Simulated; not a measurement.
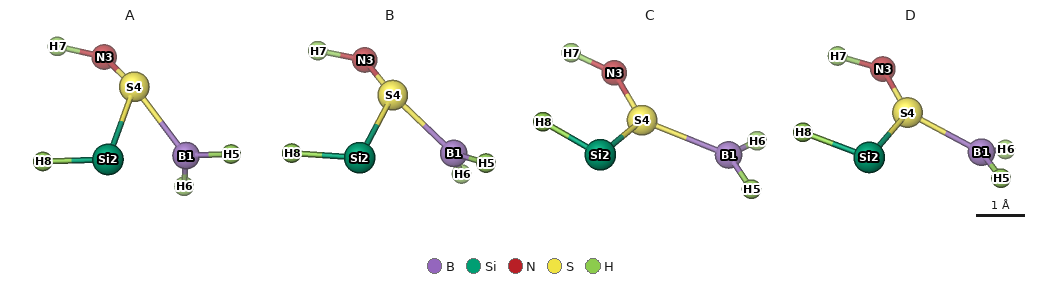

4 geometries from one relaxation of BSiNH₄S, in shuffled order. Style: ball-and-stick. Shown from a free direction.

It is one of the separated reactants of a reaction.

All numbers below come from an electronic-structure code, RKS PBE-D4/def2-SVP. Settings: force threshold 0.03 eV/Å; at most 250 steps.

Put them in the order of the run, from the start to the converged end.

C, D, B, A. They are steps 0, 10, 16, 25, at +25.9 kcal/mol, +5.74 kcal/mol, +2.92 kcal/mol relative to the last. The largest move after the best rigid fit is that of H6, 1.50 Å. Largest moves by element: H 1.50 Å, S 0.77 Å, Si 0.61 Å, B 0.54 Å, N 0.41 Å. Near-neighbour distances that change, for instance: B1–Si2 3.404 → 2.338 Å, B1–S4 1.997 → 1.835 Å, Si2–H8 1.420 → 1.542 Å, Si2–S4 2.127 → 2.232 Å. Among the angles between lasting bonds that change: B1–S4–Si2 111.2° → 69.4°, S4–N3–H7 124.8° → 107.5°, S4–Si2–H8 94.8° → 87.0°. The energy falls by 25.9 kcal/mol in 21 accepted moves (25 points after the start). Largest force component: 2.9 eV/Å at the start, 0.017 eV/Å at the end. The line search rejected the trial steps at points 4, 12, 19, 21 of the run. The run took 45 s on 2 threads of Arm Neoverse V2 (shared host).
